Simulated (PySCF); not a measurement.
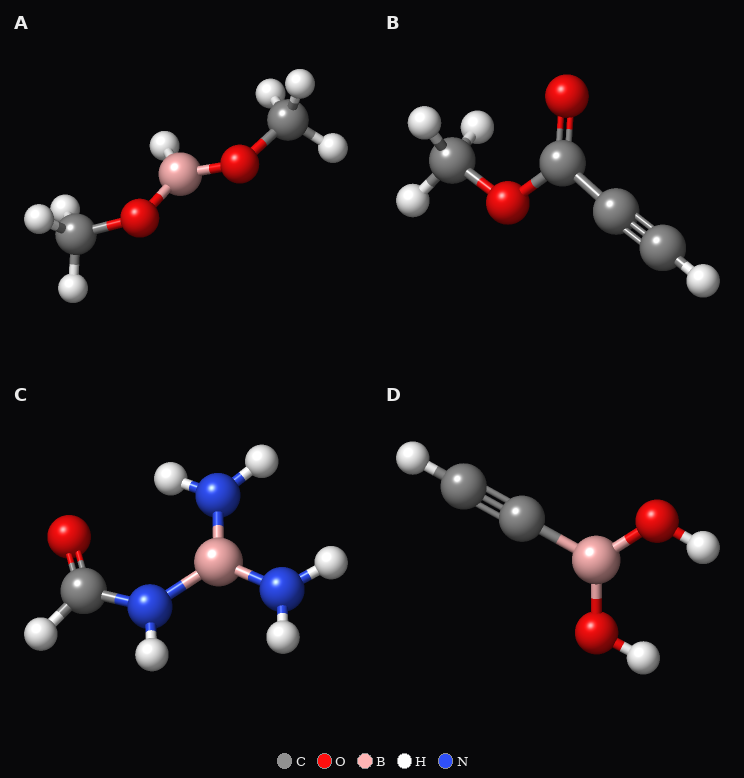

The picture comes from a calculation with PySCF.

```xyz
12
charge 0, multiplicity 1
C     2.1091    0.0476   -1.1866
O     0.9391    0.6389   -0.6881
B     0.0052   -0.0347    0.0074
O    -1.0590    0.6820    0.4121
C    -2.1271    0.1371    1.1397
H     2.1450   -1.0257   -0.9772
H     2.9750    0.5310   -0.7266
H     2.1488    0.2053   -2.2672
H     0.1136   -1.1965    0.2510
H    -2.2553    0.7133    2.0594
H    -3.0399    0.2140    0.5428
H    -1.9533   -0.9129    1.3927
```

> Which picture belongs to the input above?

A. The file holds C2H7BO2, `COBOC`.

Time and hardware: 4 timed runs behind this (inputs of 8 to 12 atoms) took 7.6 to 19 s of wall time each, on one thread (processor not recorded).
